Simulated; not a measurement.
## C2H9AlBFOSi: geometry relaxation (part 1 of 2)

C2H9AlBFOSi, SMILES B[SiH](C)[Al]([F])[CH2]O, computed with RKS PBE-D4/STO-3G.

The run did not end well. It belongs to a series of runs on one base structure; here: start relaxed.

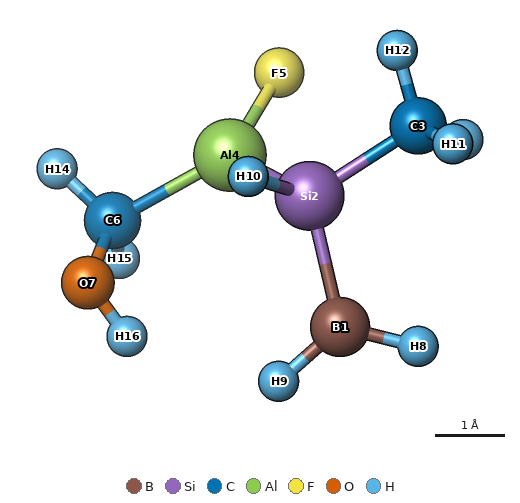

Fig. 1: The structure as given in the input (ball-and-stick view, seen at a tilt; atoms are numbered from 1 in the order of the input). Sticks mark near contacts.

**What the run reported**

```tsv
quantity	value
outcome	not converged
hardware	1 thread of Intel Xeon (Granite Rapids), 192 GiB of memory available, shared host
wall time	2.2 min
peak memory	0.24 GiB
```

**Diagnosis**

The run did not converge: “geometry relaxation did not converge after 40 steps: max|allowed force component| = 1.09e0 eV/Å (threshold 2.0e-2). Raise `relax.max_steps` over both its present limit and 40, loosen `relax.f_tol`, or start from a geometry closer to equilibrium …” Its last values aren't those of a finished run.

**Input**
```yaml
crystal:
  periodic: [false, false, false]
  atoms:
    - { symbol: B, position_ang: [-0.0617, -2.1427, -0.3947] }
    - { symbol: Si, position_ang: [0.7982, -0.4051, -0.6387] }
    - { symbol: C, position_ang: [0.997, -0.0534, -2.4715] }
    - { symbol: Al, position_ang: [-0.4228, 1.3225, 0.3245] }
    - { symbol: F, position_ang: [-1.0908, 2.6653, -0.707] }
    - { symbol: C, position_ang: [-0.9438, 1.2616, 2.2735] }
    - { symbol: O, position_ang: [-0.3359, 0.123, 2.8758] }
    - { symbol: H, position_ang: [-0.3952, -2.7103, -1.3583] }
    - { symbol: H, position_ang: [-0.3495, -2.4758, 0.7215] }
    - { symbol: H, position_ang: [2.117, -0.4552, 0.045] }
    - { symbol: H, position_ang: [1.6285, -0.8613, -2.8937] }
    - { symbol: H, position_ang: [1.5677, 0.9253, -2.5686] }
    - { symbol: H, position_ang: [-0.0106, 0.0138, -2.9694] }
    - { symbol: H, position_ang: [-0.5622, 2.1716, 2.771] }
    - { symbol: H, position_ang: [-2.0493, 1.222, 2.4137] }
    - { symbol: H, position_ang: [-0.9095, -0.6238, 2.6211] }
basis:
  gaussian: { orbitals: STO-3G }
hamiltonian:
  xc: pbe
  dispersion: d4
relax:
  f_tol: 0.02
  max_steps: 40
output:
  orbitals: {}
```

Launch command:
```bash
dft run input.yaml --threads 1 --pin off --max-ram 2048MiB --backend cpu --events-out ev --progress --plain --runs-dir out
```

**What the program printed**
```
The last accepted step is kept in [file] (removed where the run ends without a failure and the disk answers)
Engine: dft, x86_64-unknown-linux-gnu
Functional definition: PBE
  parameter kappa = 0.804
  parameter beta = 0.06672455060314922
  exchange = pbe_x(kappa = kappa, mu = beta*pi^2/3)
  correlation = pbe_c(beta = beta)
734 factors; integrals over basis functions are off by at most 1.7e-5 eV
mean field evaluation 1: about -21841.1009 eV, gradient 3.1e1 eV
mean field evaluation 2: about -21679.9725 eV, gradient 2.2e2 eV
mean field evaluation 4: about -21844.6335 eV, gradient 9.1e0 eV
mean field evaluation 8: about -21844.9340 eV, gradient 1.3e-1 eV
mean field evaluation 16: about -21844.7849 eV, gradient 3.6e-5 eV
mean field -21844.78490861 eV, -802.7810384646 hartree, gradient 3.6e-5 eV, S^2 0.000000; 1 other end points of the search recorded, 0 dependent functions left out
the calculation of the forces begins
reference -21844.78493780 eV, -802.7810395372 hartree; 35, 35 occupied and 17, 17 virtual orbitals, 734 factors
relax step   1: F+E_penalty+E_count = -21845.14061703 eV  Δ(F+E_penalty+E_count) = +0.000e0 eV  max|allowed force component| = 3.208e0 eV/Å  Δτ_max = 0.0000 Å  (42 SCF iters, accepted)
these checks for a lower state are left out or cut short: starts, cluster_reference, orbital_swaps, neighbouring_geometries, increment
734 factors; integrals over basis functions are off by at most 2.2e-5 eV
mean field -21845.51818132 eV, -802.8079857394 hartree, gradient 1.4e-5 eV, S^2 0.000000; 0 other end points of the search recorded, 0 dependent functions left out
[... from here on the field's lines of each further geometry are left out, up to the last ...]
relax step   2: F+E_penalty+E_count = -21845.86965030 eV  Δ(F+E_penalty+E_count) = -7.290e-1 eV  max|allowed force component| = 1.677e0 eV/Å  Δτ_max = 0.1995 Å  (27 SCF iters, accepted)
relax step   3: F+E_penalty+E_count = -21846.02900732 eV  Δ(F+E_penalty+E_count) = -1.594e-1 eV  max|allowed force component| = 9.398e-1 eV/Å  Δτ_max = 0.1374 Å  (27 SCF iters, accepted)
relax step   4: F+E_penalty+E_count = -21846.08305204 eV  Δ(F+E_penalty+E_count) = -5.404e-2 eV  max|allowed force component| = 3.023e-1 eV/Å  Δτ_max = 0.0720 Å  (26 SCF iters, accepted)
relax step   5: F+E_penalty+E_count = -21846.09743286 eV  Δ(F+E_penalty+E_count) = -1.438e-2 eV  max|allowed force component| = 7.551e-2 eV/Å  Δτ_max = 0.0651 Å  (25 SCF iters, accepted)
relax step   6: F+E_penalty+E_count = -21846.10689226 eV  Δ(F+E_penalty+E_count) = -9.459e-3 eV  max|allowed force component| = 1.246e-1 eV/Å  Δτ_max = 0.1001 Å  (26 SCF iters, accepted)
relax step   7: F+E_penalty+E_count = -21846.11951030 eV  Δ(F+E_penalty+E_count) = -1.262e-2 eV  max|allowed force component| = 1.561e-1 eV/Å  Δτ_max = 0.1900 Å  (26 SCF iters, accepted)
relax step   8: F+E_penalty+E_count = -21846.12295102 eV  Δ(F+E_penalty+E_count) = -3.441e-3 eV  max|allowed force component| = 2.368e-1 eV/Å  Δτ_max = 0.1778 Å  (27 SCF iters, accepted)
relax step   9: F+E_penalty+E_count = -21846.12483620 eV  Δ(F+E_penalty+E_count) = -1.885e-3 eV  max|allowed force component| = 1.771e-1 eV/Å  Δτ_max = 0.0377 Å  (27 SCF iters, accepted)
relax step  10: F+E_penalty+E_count = -21846.12733258 eV  Δ(F+E_penalty+E_count) = -2.496e-3 eV  max|allowed force component| = 6.582e-2 eV/Å  Δτ_max = 0.0184 Å  (27 SCF iters, accepted)
relax step  11: F+E_penalty+E_count = -21846.12825995 eV  Δ(F+E_penalty+E_count) = -9.274e-4 eV  max|allowed force component| = 3.074e-2 eV/Å  Δτ_max = 0.0375 Å  (27 SCF iters, accepted)
relax step  12: F+E_penalty+E_count = -21846.12865240 eV  Δ(F+E_penalty+E_count) = -3.924e-4 eV  max|allowed force component| = 1.785e-2 eV/Å  Δτ_max = 0.0268 Å  (27 SCF iters, accepted)
relax step  13: F+E_penalty+E_count = -21846.12916196 eV  Δ(F+E_penalty+E_count) = -5.096e-4 eV  max|allowed force component| = 2.474e-2 eV/Å  Δτ_max = 0.0417 Å  (26 SCF iters, accepted)
relax step  14: F+E_penalty+E_count = -21846.12973758 eV  Δ(F+E_penalty+E_count) = -5.756e-4 eV  max|allowed force component| = 1.931e-2 eV/Å  Δτ_max = 0.0725 Å  (26 SCF iters, accepted)
relax step  15: F+E_penalty+E_count = -21846.13031879 eV  Δ(F+E_penalty+E_count) = -5.812e-4 eV  max|allowed force component| = 7.671e-2 eV/Å  Δτ_max = 0.1245 Å  (25 SCF iters, accepted)
relax step  16: F+E_penalty+E_count = -21846.13094608 eV  Δ(F+E_penalty+E_count) = -6.273e-4 eV  max|allowed force component| = 6.983e-2 eV/Å  Δτ_max = 0.0303 Å  (27 SCF iters, accepted)
relax step  17: F+E_penalty+E_count = -21846.12925348 eV  Δ(F+E_penalty+E_count) = +1.693e-3 eV  max|allowed force component| = 1.529e-1 eV/Å  Δτ_max = 0.1034 Å  (27 SCF iters, rejected (line search))
relax step  18: F+E_penalty+E_count = -21846.13186529 eV  Δ(F+E_penalty+E_count) = -9.192e-4 eV  max|allowed force component| = 3.415e-2 eV/Å  Δτ_max = 0.0510 Å  (26 SCF iters, accepted)
relax step  19: F+E_penalty+E_count = -21846.13255956 eV  Δ(F+E_penalty+E_count) = -6.943e-4 eV  max|allowed force component| = 5.059e-2 eV/Å  Δτ_max = 0.0926 Å  (27 SCF iters, accepted)
relax step  20: F+E_penalty+E_count = -21846.13293497 eV  Δ(F+E_penalty+E_count) = -3.754e-4 eV  max|allowed force component| = 1.121e-1 eV/Å  Δτ_max = 0.0770 Å  (27 SCF iters, accepted)
relax step  21: F+E_penalty+E_count = -21846.13339028 eV  Δ(F+E_penalty+E_count) = -4.553e-4 eV  max|allowed force component| = 1.089e-1 eV/Å  Δτ_max = 0.0416 Å  (26 SCF iters, accepted)
relax step  22: F+E_penalty+E_count = -21846.13471951 eV  Δ(F+E_penalty+E_count) = -1.329e-3 eV  max|allowed force component| = 1.448e-1 eV/Å  Δτ_max = 0.1621 Å  (25 SCF iters, accepted)
relax step  23: F+E_penalty+E_count = -21846.13570818 eV  Δ(F+E_penalty+E_count) = -9.887e-4 eV  max|allowed force component| = 1.922e-1 eV/Å  Δτ_max = 0.0843 Å  (27 SCF iters, accepted)
relax step  24: F+E_penalty+E_count = -21846.12455689 eV  Δ(F+E_penalty+E_count) = +1.115e-2 eV  max|allowed force component| = 4.915e-1 eV/Å  Δτ_max = 0.1959 Å  (26 SCF iters, rejected (line search))
relax step  25: F+E_penalty+E_count = -21846.13905508 eV  Δ(F+E_penalty+E_count) = -3.347e-3 eV  max|allowed force component| = 1.946e-1 eV/Å  Δτ_max = 0.0973 Å  (26 SCF iters, accepted)
relax step  26: F+E_penalty+E_count = -21846.14430441 eV  Δ(F+E_penalty+E_count) = -5.249e-3 eV  max|allowed force component| = 1.429e-1 eV/Å  Δτ_max = 0.0975 Å  (26 SCF iters, accepted)
relax step  27: F+E_penalty+E_count = -21846.15379946 eV  Δ(F+E_penalty+E_count) = -9.495e-3 eV  max|allowed force component| = 2.787e-1 eV/Å  Δτ_max = 0.1462 Å  (26 SCF iters, accepted)
relax step  28: F+E_penalty+E_count = -21846.17489553 eV  Δ(F+E_penalty+E_count) = -2.110e-2 eV  max|allowed force component| = 4.898e-1 eV/Å  Δτ_max = 0.1946 Å  (26 SCF iters, accepted)
relax step  29: F+E_penalty+E_count = -21846.21740808 eV  Δ(F+E_penalty+E_count) = -4.251e-2 eV  max|allowed force component| = 4.929e-1 eV/Å  Δτ_max = 0.1917 Å  (27 SCF iters, accepted)
relax step  30: F+E_penalty+E_count = -21846.27210010 eV  Δ(F+E_penalty+E_count) = -5.469e-2 eV  max|allowed force component| = 4.905e-1 eV/Å  Δτ_max = 0.1986 Å  (28 SCF iters, accepted)
relax step  31: F+E_penalty+E_count = -21846.37794479 eV  Δ(F+E_penalty+E_count) = -1.058e-1 eV  max|allowed force component| = 1.043e0 eV/Å  Δτ_max = 0.1967 Å  (28 SCF iters, accepted)
relax step  32: F+E_penalty+E_count = -21846.73323082 eV  Δ(F+E_penalty+E_count) = -3.553e-1 eV  max|allowed force component| = 2.463e0 eV/Å  Δτ_max = 0.1949 Å  (34 SCF iters, accepted)
relax step  33: F+E_penalty+E_count = -21847.29477358 eV  Δ(F+E_penalty+E_count) = -5.615e-1 eV  max|allowed force component| = 2.368e0 eV/Å  Δτ_max = 0.1946 Å  (33 SCF iters, accepted)
relax step  34: F+E_penalty+E_count = -21847.62615402 eV  Δ(F+E_penalty+E_count) = -3.314e-1 eV  max|allowed force component| = 3.061e0 eV/Å  Δτ_max = 0.1957 Å  (33 SCF iters, accepted)
relax step  35: F+E_penalty+E_count = -21847.81332031 eV  Δ(F+E_penalty+E_count) = -1.872e-1 eV  max|allowed force component| = 1.649e0 eV/Å  Δτ_max = 0.1986 Å  (26 SCF iters, accepted)
relax step  36: F+E_penalty+E_count = -21847.84605705 eV  Δ(F+E_penalty+E_count) = -3.274e-2 eV  max|allowed force component| = 9.125e-1 eV/Å  Δτ_max = 0.1998 Å  (27 SCF iters, accepted)
relax step  37: F+E_penalty+E_count = -21847.90497730 eV  Δ(F+E_penalty+E_count) = -5.892e-2 eV  max|allowed force component| = 1.925e-1 eV/Å  Δτ_max = 0.0815 Å  (27 SCF iters, accepted)
relax step  38: F+E_penalty+E_count = -21847.91444795 eV  Δ(F+E_penalty+E_count) = -9.471e-3 eV  max|allowed force component| = 1.472e-1 eV/Å  Δτ_max = 0.0566 Å  (27 SCF iters, accepted)
the calculation of the forces begins
reference -21847.53971107 eV, -802.8822755877 hartree; 35, 35 occupied and 17, 17 virtual orbitals, 744 factors
relax step  39: F+E_penalty+E_count = -21847.93610762 eV  Δ(F+E_penalty+E_count) = -2.166e-2 eV  max|allowed force component| = 7.149e-1 eV/Å  Δτ_max = 0.1942 Å  (25 SCF iters, accepted)
these checks for a lower state are left out or cut short: starts, cluster_reference, orbital_swaps, neighbouring_geometries, increment
744 factors; integrals over basis functions are off by at most 3.9e-5 eV
mean field -21847.56094877 eV, -802.8830560585 hartree, gradient 2.0e-5 eV, S^2 0.000000; 0 other end points of the search recorded, 0 dependent functions left out
the calculation of the forces begins
reference -21847.56097690 eV, -802.8830570925 hartree; 35, 35 occupied and 17, 17 virtual orbitals, 744 factors
relax step  40: F+E_penalty+E_count = -21847.95791072 eV  Δ(F+E_penalty+E_count) = -2.180e-2 eV  max|allowed force component| = 1.087e0 eV/Å  Δτ_max = 0.1966 Å  (26 SCF iters, accepted)
```

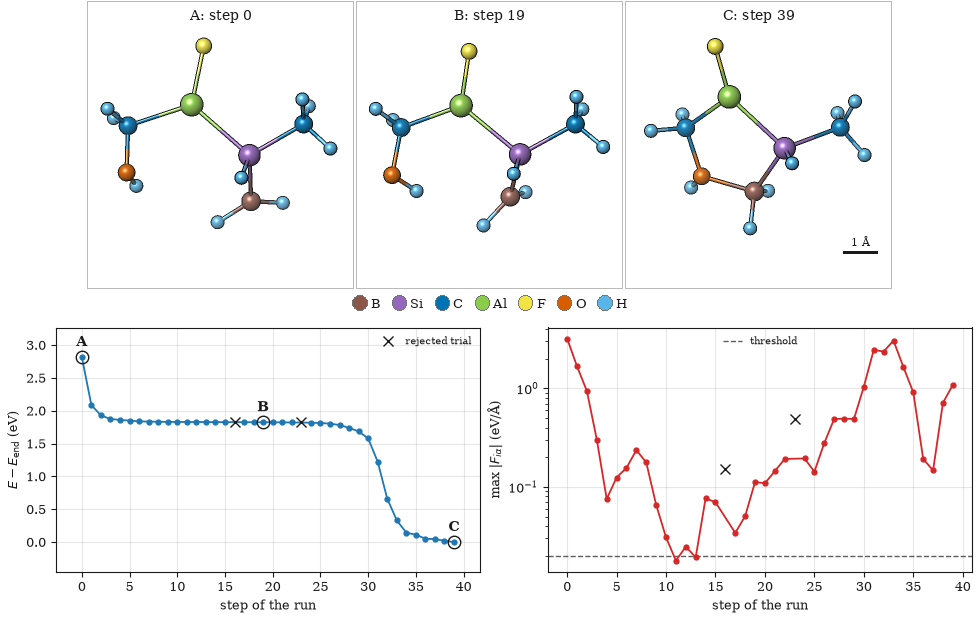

Fig. 2: Frames of the relaxation (ball-and-stick view, seen at a tilt) above the curves, on which the letters mark them (the first geometry is step 0 here and step 1 in the log).

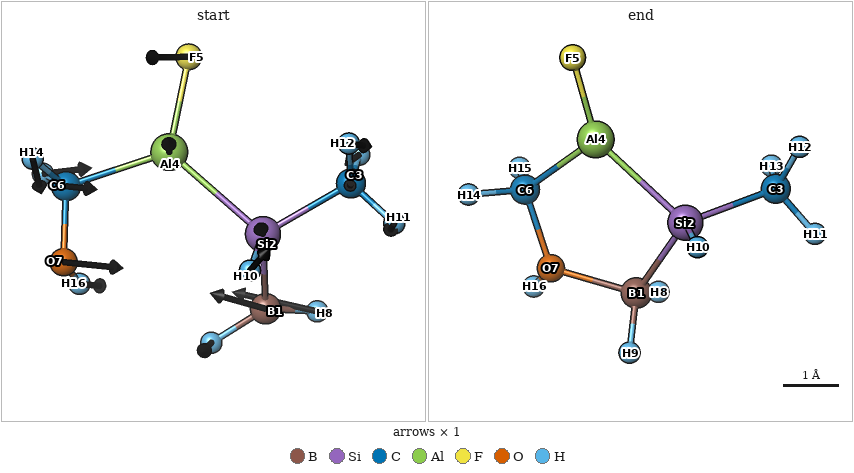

Fig. 3: Before (left) and after (right) the relaxation, at one scale (ball-and-stick view, seen at a tilt). The black arrows give the displacements, at true length. The relaxation stopped without meeting its thresholds, so the last structure isn't shown to be converged. The energy falls by 2.817 eV in 39 geometry steps. Largest force component: 3.2 eV/Å at the start, 1.1 eV/Å at the end. The line search rejected the trial steps at points 16, 23 (counted from 0) and went back. The atom that moves furthest after the best rigid fit is H8 (1.63 Å). Largest moves by element: H 1.63 Å, F 1.58 Å, O 1.33 Å, B 1.21 Å, C 0.69 Å, Al 0.65 Å. Distances before and after: B1–O7 3.988 → 1.651 Å, Al4–F5 1.820 → 1.638 Å, C6–O7 1.424 → 1.535 Å, O7–H16 0.975 → 1.053 Å. New bonds form: B1–O7 (3.99 → 1.65 Å). Among the angles that change: Si2–Al4–F5 120.4° → 143.7°, Si2–Al4–C6 120.9° → 101.0°, B1–Si2–Al4 112.2° → 94.9°. (Atoms are counted from 1 in the order of the input.)
